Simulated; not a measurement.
**GeH3OF: geometry relaxation**

- system: GeH3OF
- method: RKS PBE-D4/def2-SVP

The input holds or restrains some coordinates. It belongs to a series of runs on one base structure; here: pulled along the bonds that form and break, towards end B. Figures and captions count atoms from 1; the log counts them from 0 in places.

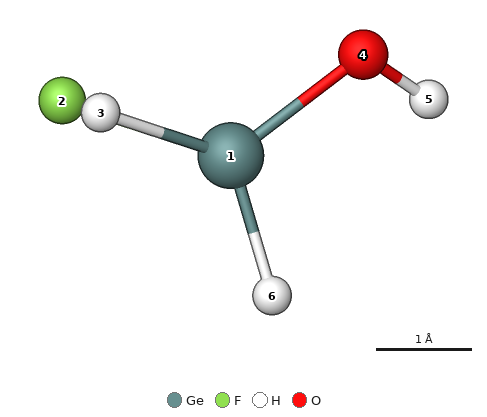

**Figure 1.** The starting structure (ball-and-stick view, seen at a tilt; atoms are numbered from 1 in the order of the input). Sticks mark near contacts.

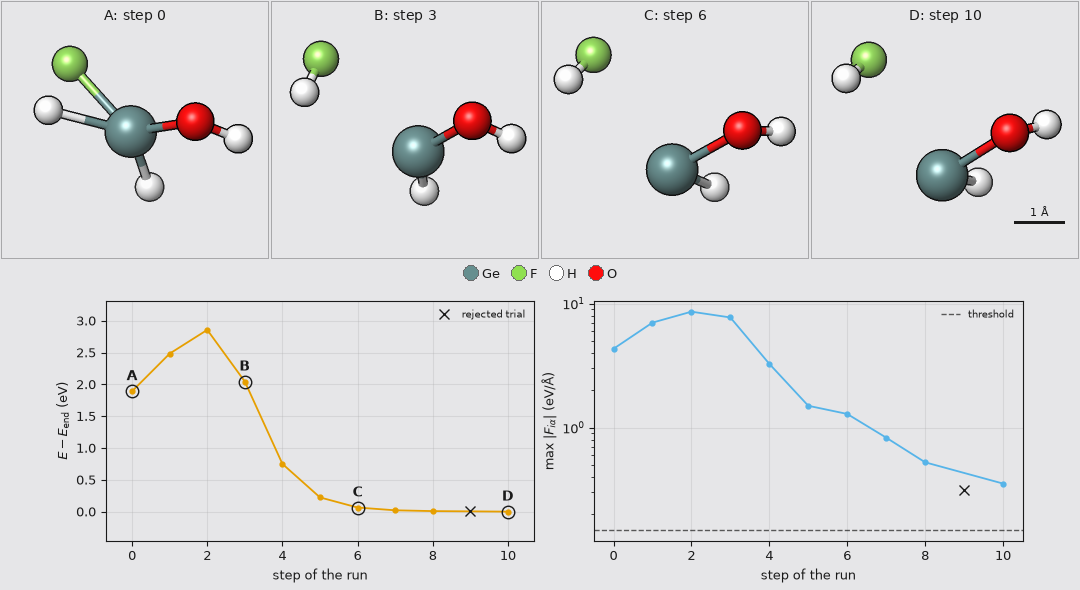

**Figure 2.** Frames of the restrained relaxation (ball-and-stick view, seen at a tilt) above the curves, on which the letters mark them (the first geometry is step 0 here and step 1 in the log).

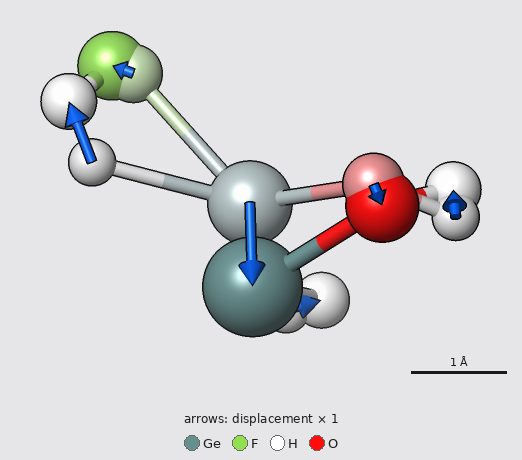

**Figure 3.** Start (faint) and end (solid) with the displacements as blue arrows, at true length (ball-and-stick view, seen at a tilt). The two geometries are laid on each other by the best rigid fit. Ge1 moves most after the best rigid fit: 0.95 Å. By element the largest moves are Ge 0.95 Å, H 0.69 Å, O 0.25 Å, F 0.24 Å. Among the contacts that change: Ge1–H3 1.750 → 2.750 Å, Ge1–F2 1.880 → 2.872 Å, F2–H3 1.278 → 0.932 Å, Ge1–H6 1.549 → 1.630 Å. New bonds form: F2–H3 (1.28 → 0.93 Å). Bonds break: Ge1–F2 (1.88 → 2.87 Å), Ge1–H3 (1.75 → 2.75 Å). Among the angles that change: O4–Ge1–H6 109.5° → 96.6°, Ge1–O4–H5 109.5° → 111.8°. The energy falls by 1.892 eV in 10 geometry steps. The largest force component goes from 4.3 to 0.35 eV/Å. The line search rejected the trial step at point 9 (counted from 0) and went back. (Atoms are counted from 1 in the order of the input.)

The input and output of the run follow.

Input file:
```yaml
crystal:
  periodic: [false, false, false]
  atoms:
    - { symbol: Ge, position_ang: [0.0, 0.0, 0.0] }
    - { symbol: F, position_ang: [1.0779, 0.0, 1.5402] }
    - { symbol: H, position_ang: [1.6981, 0.0, 0.4233] }
    - { symbol: O, position_ang: [-0.8337, 1.4443, -0.5894] }
    - { symbol: H, position_ang: [-1.7915, 1.2136, -0.8118] }
    - { symbol: H, position_ang: [-0.73, -1.2648, -0.5162] }
basis:
  gaussian: { orbitals: def2-SVP }
hamiltonian:
  xc: pbe
  dispersion: d4
relax:
  f_tol: 0.15
  max_steps: 25
  restrain:
    - { distance: [1, 2], at: 0.92, k: 30.0 }
    - { distance: [0, 1], at: 2.88, k: 30.0 }
    - { distance: [0, 2], at: 2.75, k: 30.0 }
```

Launched with:
```bash
dft run input.yaml --threads 1 --pin off --max-ram 2048MiB --backend cpu --events-out ev --progress --plain --runs-dir out
```

What the program printed:
```
The last accepted step is kept in [file] (removed where the run ends without a failure and the disk answers)
Engine: dft, aarch64-unknown-linux-gnu
Functional definition: PBE
  parameter kappa = 0.804
  parameter beta = 0.06672455060314922
  exchange = pbe_x(kappa = kappa, mu = beta*pi^2/3)
  correlation = pbe_c(beta = beta)
816 factors; their error is unknown
mean field evaluation 1: about -61297.7074 eV, gradient 6.4e1 eV
mean field evaluation 2: about -61234.1115 eV, gradient 1.7e2 eV
mean field evaluation 4: about -61303.4425 eV, gradient 2.5e1 eV
mean field evaluation 8: about -61304.5942 eV, gradient 7.2e-2 eV
mean field evaluation 16: about -61304.5413 eV, gradient 2.7e-5 eV
mean field -61304.54131801 eV, -2252.9003397263 hartree, gradient 2.7e-5 eV, S^2 0.000000; 0 other end points of the search recorded, 0 dependent functions left out
the calculation of the forces begins
reference -61304.54134874 eV, -2252.9003408556 hartree; 26, 26 occupied and 49, 49 virtual orbitals, 816 factors
relax step   1: F+E_penalty+E_count = -61304.61579419 eV  Δ(F+E_penalty+E_count) = +0.000e0 eV  max|allowed force component| = 4.321e0 eV/Å  E_restraint = 31.91812112 eV  max|allowed force component, restraints' pulls added| = 4.286e1 eV/Å  Δτ_max = 0.0000 Å  (27 SCF iters, accepted)
  distance F 1 - H 2 = 1.2775 Å
  distance Ge 0 - F 1 = 1.8799 Å
  distance Ge 0 - H 2 = 1.7501 Å
these checks for a lower state are left out or cut short: starts, cluster_reference, orbital_swaps, neighbouring_geometries, increment
816 factors; their error is unknown
mean field -61303.94752382 eV, -2252.8785181924 hartree, gradient 1.3e-5 eV, S^2 0.000000; 0 other end points of the search recorded, 0 dependent functions left out
[... from here on the field's lines of each further geometry are left out, up to the last ...]
relax step   2: F+E_penalty+E_count = -61304.02441588 eV  Δ(F+E_penalty+E_count) = +5.914e-1 eV  max|allowed force component| = 7.026e0 eV/Å  E_restraint = 16.79682773 eV  max|allowed force component, restraints' pulls added| = 2.606e1 eV/Å  Δτ_max = 0.1939 Å  (34 SCF iters, accepted)
relax step   3: F+E_penalty+E_count = -61303.65126847 eV  Δ(F+E_penalty+E_count) = +3.731e-1 eV  max|allowed force component| = 8.608e0 eV/Å  E_restraint = 5.83465600 eV  max|allowed force component, restraints' pulls added| = 1.342e1 eV/Å  Δτ_max = 0.1949 Å  (35 SCF iters, accepted)
relax step   4: F+E_penalty+E_count = -61304.46430521 eV  Δ(F+E_penalty+E_count) = -8.130e-1 eV  max|allowed force component| = 7.732e0 eV/Å  E_restraint = 0.70772752 eV  max|allowed force component, restraints' pulls added| = 5.090e0 eV/Å  Δτ_max = 0.1948 Å  (31 SCF iters, accepted)
relax step   5: F+E_penalty+E_count = -61305.75785205 eV  Δ(F+E_penalty+E_count) = -1.294e0 eV  max|allowed force component| = 3.269e0 eV/Å  E_restraint = 0.07489834 eV  max|allowed force component, restraints' pulls added| = 1.789e0 eV/Å  Δτ_max = 0.1948 Å  (31 SCF iters, accepted)
relax step   6: F+E_penalty+E_count = -61306.28424943 eV  Δ(F+E_penalty+E_count) = -5.264e-1 eV  max|allowed force component| = 1.501e0 eV/Å  E_restraint = 0.01273590 eV  max|allowed force component, restraints' pulls added| = 1.501e0 eV/Å  Δτ_max = 0.1997 Å  (30 SCF iters, accepted)
relax step   7: F+E_penalty+E_count = -61306.44313434 eV  Δ(F+E_penalty+E_count) = -1.589e-1 eV  max|allowed force component| = 1.289e0 eV/Å  E_restraint = 0.02159600 eV  max|allowed force component, restraints' pulls added| = 1.289e0 eV/Å  Δτ_max = 0.1950 Å  (30 SCF iters, accepted)
relax step   8: F+E_penalty+E_count = -61306.48670676 eV  Δ(F+E_penalty+E_count) = -4.357e-2 eV  max|allowed force component| = 8.305e-1 eV/Å  E_restraint = 0.00422726 eV  max|allowed force component, restraints' pulls added| = 8.305e-1 eV/Å  Δτ_max = 0.2000 Å  (29 SCF iters, accepted)
relax step   9: F+E_penalty+E_count = -61306.49918854 eV  Δ(F+E_penalty+E_count) = -1.248e-2 eV  max|allowed force component| = 5.253e-1 eV/Å  E_restraint = 0.00237905 eV  max|allowed force component, restraints' pulls added| = 5.253e-1 eV/Å  Δτ_max = 0.0569 Å  (24 SCF iters, accepted)
relax step  10: F+E_penalty+E_count = -61306.50043686 eV  Δ(F+E_penalty+E_count) = -1.248e-3 eV  max|allowed force component| = 3.132e-1 eV/Å  E_restraint = 0.00628138 eV  max|allowed force component, restraints' pulls added| = 5.828e-1 eV/Å  Δτ_max = 0.1538 Å  (27 SCF iters, rejected (line search))
the calculation of the forces begins
reference -61306.43357346 eV, -2252.9698788314 hartree; 26, 26 occupied and 49, 49 virtual orbitals, 816 factors
relax step  11: F+E_penalty+E_count = -61306.50769473 eV  Δ(F+E_penalty+E_count) = -8.506e-3 eV  max|allowed force component| = 3.540e-1 eV/Å  E_restraint = 0.00316594 eV  max|allowed force component, restraints' pulls added| = 3.149e-2 eV/Å  Δτ_max = 0.0747 Å  (27 SCF iters, accepted)
  distance F 1 - H 2 = 0.9322 Å
  distance Ge 0 - F 1 = 2.8721 Å
  distance Ge 0 - H 2 = 2.7495 Å
816 factors; their error is unknown
mean field evaluation 96: about -61306.4335 eV, gradient 2.8e-3 eV
mean field -61306.43354385 eV, -2252.9698777435 hartree, gradient 1.7e-5 eV, S^2 0.000000; 1 other end points of the search recorded, 0 dependent functions left out
the calculation of the forces begins
reference -61306.43357346 eV, -2252.9698788314 hartree; 26, 26 occupied and 49, 49 virtual orbitals, 816 factors
Total energy: -61306.50772433 eV, -2252.9726038257 hartree
Atom 0 at     0.036540    -0.141481    -0.946261 Å, force     0.086220     0.021474     0.233423 eV/Å
Atom 1 at     1.316479    -0.066285     1.623821 Å, force    -0.353951    -0.108747     0.034402 eV/Å
Atom 2 at     1.955715     0.188309     0.994869 Å, force     0.253522     0.102896    -0.248924 eV/Å
Atom 3 at    -0.939241     1.377980    -0.779464 Å, force     0.031487    -0.021481    -0.016678 eV/Å
Atom 4 at    -1.827797     1.200825    -0.417423 Å, force    -0.024345     0.010683     0.009458 eV/Å
Atom 5 at    -1.120896    -1.166247    -0.429443 Å, force     0.007067    -0.004824    -0.011681 eV/Å
Dipole moment:     0.070397    -0.053063    -0.032068 e Å
```

Trajectory as extended XYZ (Å, eV, eV/Å), 11 frames, from step=1 to step=11:
```
6
Properties=species:S:1:pos:R:3:forces:R:3 step=1 energy=-61304.61579
Ge    0.0000    0.0000    0.0000    3.4472  -0.2423  -3.1477
F     1.0779    0.0000    1.5402   -0.6928  -0.0903   4.3215
H     1.6981    0.0000    0.4233   -0.5322   0.1567  -2.2643
O    -0.8337    1.4443   -0.5894   -2.2858   0.1161   0.1092
H    -1.7915    1.2136   -0.8118    1.1444   0.5407   0.3033
H    -0.7300   -1.2648   -0.5162   -1.0809  -0.4809   0.6780
6
Properties=species:S:1:pos:R:3:forces:R:3 step=2 energy=-61304.02442
Ge   -0.1486   -0.0110   -0.1242    7.0256  -0.2934  -0.4117
F     1.1662   -0.0014    1.5908    0.7575  -0.1117   0.4480
H     1.8025    0.0011    0.5067   -2.2800   0.0923   0.5827
O    -0.8588    1.4631   -0.5966   -2.9877   1.4530  -0.4165
H    -1.7929    1.2200   -0.8129   -0.0027   0.8869  -0.1148
H    -0.7477   -1.2786   -0.5177   -2.5127  -2.0271  -0.0876
6
Properties=species:S:1:pos:R:3:forces:R:3 step=3 energy=-61303.65127
Ge   -0.2756   -0.0201   -0.2718    8.6075  -0.7864   0.9357
F     1.3054   -0.0006    1.6243    2.2304  -0.0734  -1.7468
H     1.8727    0.0035    0.6400   -2.7315   0.0533   2.6551
O    -0.8934    1.4872   -0.6040   -3.2836   2.8831  -0.7686
H    -1.8037    1.2325   -0.8177   -1.2574   1.1995  -0.4451
H    -0.7846   -1.3094   -0.5247   -3.5655  -3.2760  -0.6302
6
Properties=species:S:1:pos:R:3:forces:R:3 step=4 energy=-61304.46431
Ge   -0.3240   -0.0377   -0.4302    7.7317  -0.2607   0.5055
F     1.4717    0.0008    1.6359    0.1210  -0.0605   1.0673
H     1.9385    0.0063    0.8233   -0.2434   0.0538  -0.6002
O    -0.9534    1.5322   -0.6161   -2.1916   1.7379  -0.2744
H    -1.8467    1.2617   -0.8292   -1.9580   1.1164  -0.4037
H    -0.8653   -1.3703   -0.5376   -3.4597  -2.5869  -0.2945
6
Properties=species:S:1:pos:R:3:forces:R:3 step=5 energy=-61305.75785
Ge   -0.1990   -0.0764   -0.5745    3.2685   1.3375  -0.1382
F     1.5322    0.0004    1.7011    0.0321  -0.0525   0.1476
H     2.0395    0.0124    0.9071   -0.2406   0.0425  -0.1008
O    -1.0311    1.5778   -0.6187    0.0680  -1.4177   0.0265
H    -1.9247    1.2937   -0.8348   -1.3391   0.4943  -0.0363
H    -0.9962   -1.4147   -0.5341   -1.7889  -0.4041   0.1012
6
Properties=species:S:1:pos:R:3:forces:R:3 step=6 energy=-61306.28425
Ge   -0.0744   -0.0963   -0.7294    1.3654   0.8460  -0.0781
F     1.4856    0.0037    1.7055   -0.0109  -0.0330  -0.1246
H     2.0686    0.0529    0.9668   -0.1827   0.0140   0.0157
O    -0.9996    1.5121   -0.6814   -0.4855  -1.5005  -0.1012
H    -1.9404    1.2169   -0.6886    0.0794   0.5469   0.1744
H    -1.1191   -1.2962   -0.5268   -0.7658   0.1265   0.1139
6
Properties=species:S:1:pos:R:3:forces:R:3 step=7 energy=-61306.44313
Ge    0.0348   -0.1106   -0.8353   -0.3980   0.1524   0.1791
F     1.4421    0.0033    1.6964    0.0456  -0.0079  -0.2867
H     2.0891    0.0964    1.0166   -0.1954  -0.0112   0.1254
O    -0.9808    1.4193   -0.7556   -1.0936  -0.8857   0.2977
H    -1.9236    1.1289   -0.5391    1.2892   0.5567  -0.2917
H    -1.2407   -1.1442   -0.5369    0.3521   0.1957  -0.0239
6
Properties=species:S:1:pos:R:3:forces:R:3 step=8 energy=-61306.48671
Ge    0.0290   -0.1223   -0.8987    0.4449  -0.0738   0.0885
F     1.3934   -0.1726    1.6277   -0.2921  -0.0814   0.0083
H     1.9604    0.2494    1.0171    0.1692   0.0936  -0.1953
O    -0.9630    1.3791   -0.7895    0.6514   0.3738  -0.2610
H    -1.8515    1.1641   -0.5005   -0.8305  -0.0872   0.3031
H    -1.1474   -1.1046   -0.4101   -0.1428  -0.2250   0.0563
6
Properties=species:S:1:pos:R:3:forces:R:3 step=9 energy=-61306.49919
Ge    0.0260   -0.1451   -0.9182    0.2981  -0.0005   0.1463
F     1.3629   -0.1248    1.6229   -0.4581  -0.1948   0.1706
H     1.9522    0.2432    1.0058    0.3413   0.1948  -0.3660
O    -0.9370    1.3798   -0.7666    0.4284   0.1212  -0.1867
H    -1.8336    1.1870   -0.4663   -0.5253  -0.0314   0.2143
H    -1.1497   -1.1470   -0.4315   -0.0845  -0.0894   0.0215
6
Properties=species:S:1:pos:R:3:forces:R:3 step=10 energy=-61306.50044 accepted=F
Ge    0.0281   -0.1889   -0.9689    0.0456   0.0984   0.1819
F     1.2856   -0.0490    1.6154   -0.0698  -0.0040  -0.2549
H     1.9178    0.2475    0.9863   -0.0290  -0.0140   0.0329
O    -0.8996    1.3642   -0.7816   -0.2705  -0.1839   0.2591
H    -1.7670    1.2298   -0.3344    0.3132   0.0427  -0.2539
H    -1.1441   -1.2105   -0.4707    0.0104   0.0609   0.0349
6
Properties=species:S:1:pos:R:3:forces:R:3 step=11 energy=-61306.50770
Ge    0.0365   -0.1415   -0.9463    0.0862   0.0215   0.2334
F     1.3165   -0.0663    1.6238   -0.3540  -0.1087   0.0344
H     1.9557    0.1883    0.9949    0.2535   0.1029  -0.2489
O    -0.9392    1.3780   -0.7795    0.0315  -0.0215  -0.0167
H    -1.8278    1.2008   -0.4174   -0.0243   0.0107   0.0095
H    -1.1209   -1.1662   -0.4294    0.0071  -0.0048  -0.0117
```

Results in brief:

```json
{"quantity": "outcome", "value": "converged under the restraints of the input"}
{"quantity": "total energy", "value": "−61306.5077 eV"}
{"quantity": "mean-field energy", "value": "−61306.4336 eV"}
{"quantity": "largest force (length of the vector) at the end, held atoms and coordinates included", "value": "0.372 eV/Å"}
{"quantity": "hardware", "value": "1 thread of Arm Neoverse V2, 24 GiB of memory available, shared host"}
{"quantity": "wall time", "value": "19 s"}
{"quantity": "peak memory", "value": "0.14 GiB"}
```
